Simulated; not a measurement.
Consider C3H6AlCl2N.

| atom | x (Å) | y (Å) | z (Å) |
| --- | --- | --- | --- |
| Al | 0.1395 | -2.3153 | 1.2169 |
| C | -1.0280 | 1.3571 | 0.2148 |
| Cl | -0.9617 | -3.9444 | 0.5279 |
| Cl | 1.3546 | -2.5628 | 2.8913 |
| N | 0.0470 | -0.7987 | 0.4212 |
| C | -0.0190 | 0.3076 | -0.1612 |
| C | 0.9051 | 0.6821 | -1.2867 |
| H | -1.6602 | 1.0110 | 1.0297 |
| H | -1.6503 | 1.6087 | -0.6494 |
| H | -0.5189 | 2.2786 | 0.5133 |
| H | 1.4592 | 1.5909 | -1.0328 |
| H | 0.3277 | 0.9088 | -2.1882 |
| H | 1.6050 | -0.1238 | -1.4967 |

The product side of a reaction path; geometry: PBE0-D4/def2-TZVP.

The calculation used an electronic-structure code, RKS PBE0-D4/def2-TZVPP.

Q: What will maps of the electron density and electron localisation function show?

A: C–N (1.25 Å): ρ at the midpoint is about 2.9 e/Å³; the ELF peaks at about 0.90 between the atoms: a short, multiple covalent bond.
C–C (1.50 Å): ρ at the midpoint is about 1.8 e/Å³; the ELF peaks at about 0.95 between the atoms (localised, covalent bonding).
Al–N (1.72 Å): the density is about 0.9 e/Å³ at the midpoint; the ELF peaks at about 0.90 in the valence shell of N, 0.6 Å from its nucleus, and is about 0.55 at the midpoint.
C–H (1.09 Å): ρ is about 2 e/Å³ halfway; the ELF climbs to about 1 towards the hydrogen, as it does in any bond to H: an ordinary covalent bond to hydrogen.

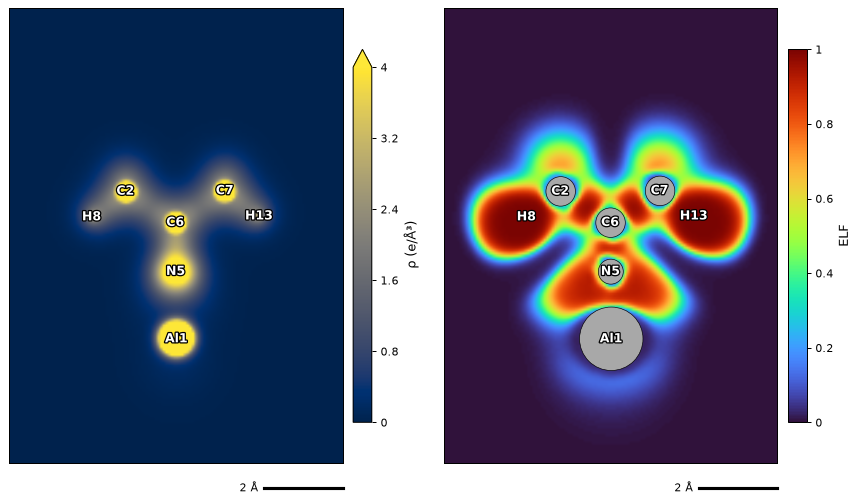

Computed electron density and electron localisation function on the plane of atoms C2, C6 and N5, in this order. Grey discs cover the atomic cores in the ELF map. 

Run time: the PBE0-D4/def2-TZVPP run behind this (13 atoms in its input) took 4.5 s of wall time on one NVIDIA H100 GPU, with 4 threads of AMD EPYC 7R13. Launch command: `dft run in.yaml --threads 4 --pin off --events-out ev --progress --plain --max-ram 66560MiB --backend cuda --devices 0, --max-vram 37GiB`. The host and GPU were shared with other jobs. The program was a development build.
